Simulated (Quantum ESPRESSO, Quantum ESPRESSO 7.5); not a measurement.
**ZnSe (zinc blende type): gap and tunnelling decay against the lattice constant**

Aim: the equilibrium lattice constant of ZnSe (zinc blende type), and how gap and tunnelling decay along [001] change around it.

Method: plane-wave DFT, PBE, GBRV ultrasoft pseudopotentials, in Quantum ESPRESSO 7.5.

**1. Set-up**

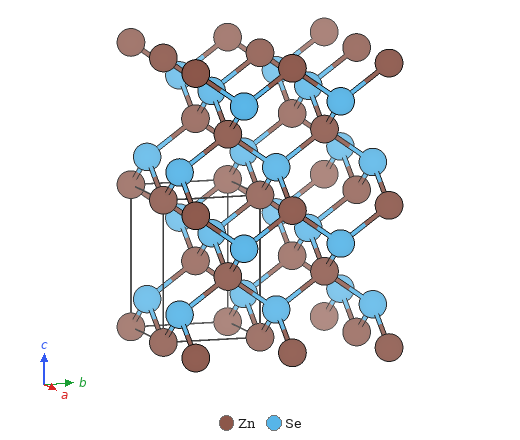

The cell as given, from the side, with the c axis up (zinc brown, selenium blue). 2×2×2 cells are drawn. Some periodic images of atoms are drawn too.

**2. Ground state, a = 5.396 Å**

pwcond needs a cell whose third axis lies along the current and stands perpendicular to the other two.

Input file a0.scf.in:

```
&control
  prefix = 'a0.scf'
  outdir = './out'
  pseudo_dir = './pseudo'
  calculation = 'scf'
  tprnfor = .true.
/
&system
  ibrav = 0
  nat = 4
  ntyp = 2
  ecutwfc = 40
  ecutrho = 200
  occupations = 'fixed'
  nbnd = 30
/
&electrons
  conv_thr = 1e-09
  mixing_beta = 0.6
  electron_maxstep = 120
/
ATOMIC_SPECIES
  Zn  65.3800  zn_pbe_v1.uspp.F.UPF
  Se  78.9710  se_pbe_v1.uspp.F.UPF
CELL_PARAMETERS angstrom
  3.81554819128261 0.00000000000000 0.00000000000000
  0.00000000000000 3.81554819128261 0.00000000000000
  0.00000000000000 0.00000000000000 5.39600000000000
ATOMIC_POSITIONS crystal
  Zn  0.000000000000 0.000000000000 0.000000000000
  Se  0.500000000000 0.000000000000 0.250000000000
  Zn  0.500000000000 0.500000000000 0.500000000000
  Se  0.000000000000 0.500000000000 0.750000000000
K_POINTS automatic
  6 6 6 0 0 0
```

Started as:

```sh
$ OMP_NUM_THREADS=1 mpirun -n 4 pw.x -nk 4 -in a0.scf.in > a0.scf.out
```

The log of the run:

```text
Program PWSCF v.7.5 starts
[citation notice left out]

     Parallel version (MPI & OpenMP), running on       4 processor cores
     Number of MPI processes:                 4
     Threads/MPI process:                     1

     MPI processes distributed on     1 nodes
[...]
Current dimensions of program PWSCF are:
     Max number of different atomic species (ntypx) = 10
     Max number of k-points (npk) =  40000
     Max angular momentum in pseudopotentials (lmaxx) =  4
     Found identity + ( -0.5000 -0.5000 -0.5000) symmetry
     This is a supercell, fractional translations are disabled
     Message from routine setup:
     using ibrav=0 with symmetry is DISCOURAGED, use correct ibrav instead

     K-points division:     npool     =       4
     Subspace diagonalization in iterative solution of the eigenvalue problem:
     a serial algorithm will be used

     G-vector sticks info
     --------------------
     sticks:   dense  smooth     PW     G-vecs:    dense   smooth      PW
     Sum         829     665    197                25313    18209    3043

     Using Slab Decomposition

     bravais-lattice index     =            0
     lattice parameter (alat)  =       7.2103  a.u.
     unit-cell volume          =     530.1301 (a.u.)^3
     number of atoms/cell      =            4
     number of atomic types    =            2
     number of electrons       =        52.00
     number of Kohn-Sham states=           30
     kinetic-energy cutoff     =      40.0000  Ry
     charge density cutoff     =     200.0000  Ry
     scf convergence threshold =      1.0E-09
     mixing beta               =       0.6000
     number of iterations used =            8  plain     mixing
     Exchange-correlation= SLA  PW   PBE  PBE
                           (   1   4   3   4   0   0   0)

     celldm(1)=   7.210341  celldm(2)=   0.000000  celldm(3)=   0.000000
     celldm(4)=   0.000000  celldm(5)=   0.000000  celldm(6)=   0.000000

     crystal axes: (cart. coord. in units of alat)
               a(1) = (   1.000000   0.000000   0.000000 )
               a(2) = (   0.000000   1.000000   0.000000 )
               a(3) = (   0.000000   0.000000   1.414214 )

     reciprocal axes: (cart. coord. in units 2 pi/alat)
               b(1) = (  1.000000  0.000000  0.000000 )
               b(2) = (  0.000000  1.000000  0.000000 )
               b(3) = (  0.000000  0.000000  0.707107 )

     PseudoPot. # 1 for Zn read from file:
     ./pseudo/zn_pbe_v1.uspp.F.UPF
     Pseudo is Ultrasoft, Zval = 20.0
     Generated by new atomic code, or converted to UPF format
     Using radial grid of  943 points,  6 beta functions with:
                l(1) =   0
                l(2) =   0
                l(3) =   1
                l(4) =   1
                l(5) =   2
                l(6) =   2
     Q(r) pseudized with  8 coefficients,  rinner =    1.100   1.100   1.100
                                                       1.100   1.100

     PseudoPot. # 2 for Se read from file:
     ./pseudo/se_pbe_v1.uspp.F.UPF
     Pseudo is Ultrasoft + core correction, Zval =  6.0
     Generated by new atomic code, or converted to UPF format
     Using radial grid of  877 points,  6 beta functions with:
                l(1) =   0
                l(2) =   0
                l(3) =   1
                l(4) =   1
                l(5) =   2
                l(6) =   2
     Q(r) pseudized with  8 coefficients,  rinner =    1.300   1.300   1.300
                                                       1.300   1.300

     atomic species   valence    mass     pseudopotential
     Zn               20.00    65.38000     Zn( 1.00)
     Se                6.00    78.97100     Se( 1.00)

      8 Sym. Ops. (no inversion) found

   Cartesian axes

     site n.     atom                  positions (alat units)
         1        Zn     tau(   1) = (   0.0000000   0.0000000   0.0000000  )
         2        Se     tau(   2) = (   0.5000000   0.0000000   0.3535534  )
         3        Zn     tau(   3) = (   0.5000000   0.5000000   0.7071068  )
         4        Se     tau(   4) = (   0.0000000   0.5000000   1.0606602  )

     number of k points=    40
                       cart. coord. in units 2pi/alat
        k(    1) = (   0.0000000   0.0000000   0.0000000), wk =   0.0092593
        k(    2) = (   0.0000000   0.0000000   0.1178511), wk =   0.0185185
        k(    3) = (   0.0000000   0.0000000   0.2357023), wk =   0.0185185
        k(    4) = (   0.0000000   0.0000000  -0.3535534), wk =   0.0092593
        k(    5) = (   0.0000000   0.1666667   0.0000000), wk =   0.0370370
        k(    6) = (   0.0000000   0.1666667   0.1178511), wk =   0.0740741
        k(    7) = (   0.0000000   0.1666667   0.2357023), wk =   0.0740741
        k(    8) = (   0.0000000   0.1666667  -0.3535534), wk =   0.0370370
        k(    9) = (   0.0000000   0.3333333   0.0000000), wk =   0.0370370
        k(   10) = (   0.0000000   0.3333333   0.1178511), wk =   0.0740741
[...]
k(   40) = (  -0.5000000  -0.5000000  -0.3535534), wk =   0.0092593

     Dense  grid:    25313 G-vectors     FFT dimensions: (  36,  36,  45)

     Smooth grid:    18209 G-vectors     FFT dimensions: (  30,  30,  45)

     Estimated max dynamical RAM per process >      49.96 MB

     Estimated total dynamical RAM >     181.30 MB

     Initial potential from superposition of free atoms

     starting charge      51.9996, renormalised to      52.0000
     Starting wfcs are   34 randomized atomic wfcs

     total cpu time spent up to now is        0.9 secs

     per-process dynamical memory:    40.3 Mb

     Self-consistent Calculation

     iteration #  1     ecut=    40.00 Ry     beta= 0.60
     Davidson diagonalization with overlap
     ethr =  1.00E-02,  avg # of iterations =  3.2

     Threshold (ethr) on eigenvalues was too large:
     Diagonalizing with lowered threshold

     Davidson diagonalization with overlap
     ethr =  2.96E-04,  avg # of iterations =  2.4

     total cpu time spent up to now is        3.0 secs

     total energy              =   -1010.41497376 Ry
     estimated scf accuracy    <       0.15184983 Ry

     iteration #  2     ecut=    40.00 Ry     beta= 0.60
[...]
total energy              =   -1010.45205009 Ry
     estimated scf accuracy    <       0.08378199 Ry

     iteration #  3     ecut=    40.00 Ry     beta= 0.60
[...]
total energy              =   -1010.47001341 Ry
     estimated scf accuracy    <       0.00235609 Ry

     iteration #  4     ecut=    40.00 Ry     beta= 0.60
[...]
total energy              =   -1010.47022726 Ry
     estimated scf accuracy    <       0.00023518 Ry

     iteration #  5     ecut=    40.00 Ry     beta= 0.60
[...]
total energy              =   -1010.47026611 Ry
     estimated scf accuracy    <       0.00000315 Ry

     iteration #  6     ecut=    40.00 Ry     beta= 0.60
[...]
total energy              =   -1010.47027173 Ry
     estimated scf accuracy    <       0.00000222 Ry

     iteration #  7     ecut=    40.00 Ry     beta= 0.60
[...]
total energy              =   -1010.47027203 Ry
     estimated scf accuracy    <       0.00000014 Ry

     iteration #  8     ecut=    40.00 Ry     beta= 0.60
[...]
total energy              =   -1010.47027208 Ry
     estimated scf accuracy    <       0.00000001 Ry

     iteration #  9     ecut=    40.00 Ry     beta= 0.60
[...]
total energy              =   -1010.47027208 Ry
     estimated scf accuracy    <       0.00000001 Ry

     iteration # 10     ecut=    40.00 Ry     beta= 0.60
[...]
total energy              =   -1010.47027208 Ry
     estimated scf accuracy    <          1.0E-09 Ry

     iteration # 11     ecut=    40.00 Ry     beta= 0.60
[...]
End of self-consistent calculation

          k = 0.0000 0.0000 0.0000 (  2277 PWs)   bands (ev):

  -117.2067-117.2067 -71.3738 -71.3736 -71.3735 -71.3735 -71.3734 -71.3734
    -5.8489  -4.4061   1.2063   1.2977   1.2977   1.2978   1.6553   1.6553
     1.8192   1.8195   1.8900   2.0519   3.0649   5.7129   5.7129   8.4912
     8.4916   8.4916  10.3932  11.0926  11.8627  14.2015

          k = 0.0000 0.0000 0.1179 (  2265 PWs)   bands (ev):

  -117.2067-117.2067 -71.3738 -71.3736 -71.3735 -71.3735 -71.3734 -71.3734
    -5.7695  -4.5261   1.2029   1.2851   1.3157   1.3157   1.6231   1.6231
     1.8108   1.8242   1.8853   1.9259   3.4638   5.8590   5.8590   7.7327
     8.2195   8.2195  11.2145  11.2196  12.0322  13.7919

          k = 0.0000 0.0000 0.2357 (  2256 PWs)   bands (ev):

  -117.2067-117.2067 -71.3738 -71.3737 -71.3735 -71.3735 -71.3734 -71.3734
    -5.5428  -4.8319   1.2019   1.2533   1.3681   1.3681   1.5431   1.5431
     1.7905   1.8049   1.8371   1.8724   4.3218   6.2711   6.2711   6.5415
     7.5891   7.5891  11.5940  12.4221  12.4915  12.9823

          k = 0.0000 0.0000-0.3536 (  2236 PWs)   bands (ev):

  -117.2067-117.2067 -71.3738 -71.3737 -71.3735 -71.3735 -71.3734 -71.3734
    -5.2066  -5.2066   1.2194   1.2195   1.4489   1.4489   1.4490   1.4490
     1.7760   1.7760   1.8547   1.8548   5.3793   5.3793   6.8818   6.8818
     6.8819   6.8819  12.1953  12.1953  12.9086  12.9087

          k = 0.0000 0.1667 0.0000 (  2271 PWs)   bands (ev):

  -117.2067-117.2066 -71.3738 -71.3736 -71.3735 -71.3735 -71.3734 -71.3734
    -5.6930  -4.4096   1.2887   1.2889   1.3205   1.3307   1.6250   1.6673
     1.8101   1.8229   1.8689   2.1452   3.0368   4.9886   5.9419   7.0078
     7.9339   8.3829  11.5410  11.5859  13.0906  14.0405

          k = 0.0000 0.1667 0.1179 (  2264 PWs)   bands (ev):

  -117.2067-117.2067 -71.3738 -71.3737 -71.3735 -71.3735 -71.3734 -71.3734
    -5.6197  -4.5115   1.2880   1.2948   1.3343   1.3344   1.5939   1.6323
     1.8160   1.8163   1.8701   2.0056   3.3169   5.2519   6.0736   6.3786
     8.1598   8.1600  11.5410  11.7323  13.2092  14.5346

[...]
highest occupied, lowest unoccupied level (ev):     8.4916   10.3932

!    total energy              =   -1010.47027208 Ry
     estimated scf accuracy    <          2.5E-12 Ry

     The total energy is the sum of the following terms:
     one-electron contribution =    -904.70058484 Ry
     hartree contribution      =     468.24892243 Ry
     xc contribution           =    -144.19167474 Ry
     ewald contribution        =    -429.82693493 Ry

     convergence has been achieved in  11 iterations

     Forces acting on atoms (cartesian axes, Ry/au):

     atom    1 type  1   force =     0.00000000    0.00000000    0.00000000
     atom    2 type  2   force =     0.00000000    0.00000000    0.00004085
     atom    3 type  1   force =     0.00000000    0.00000000    0.00000000
     atom    4 type  2   force =     0.00000000    0.00000000   -0.00004085

     Total force =     0.000058     Total SCF correction =     0.000001

[...]
=------------------------------------------------------------------------------=
   JOB DONE.
=------------------------------------------------------------------------------=
```

It took 17 s on 4 MPI ranks of Arm Neoverse V1, shared host; peak memory 0.35 GiB.

Read from the output:

```
free energy                          : -13748.1484 eV
valence top, on the run's zero       : 8.492 eV
conduction bottom, on the run's zero : 10.39 eV
gap by band count                    : 1.902 eV
```

(Continued in part 2 of 4.)

[Logs are printed without paths, hosts, clocks, repeated set-up lines and the standing remarks that a program may print on its own settings, such as how far it seeks lower states.]

[Hosts, paths, dates, database ids (printed as entryN), source tags and the programs' standing remarks are cut or masked in the printed files.]

[Maps of the electrostatic potential energy from the unnamed code leave out the sawtooth potential of an applied field or a dipole correction, so their vacuum need not be flat; planar profiles and work functions include it.]
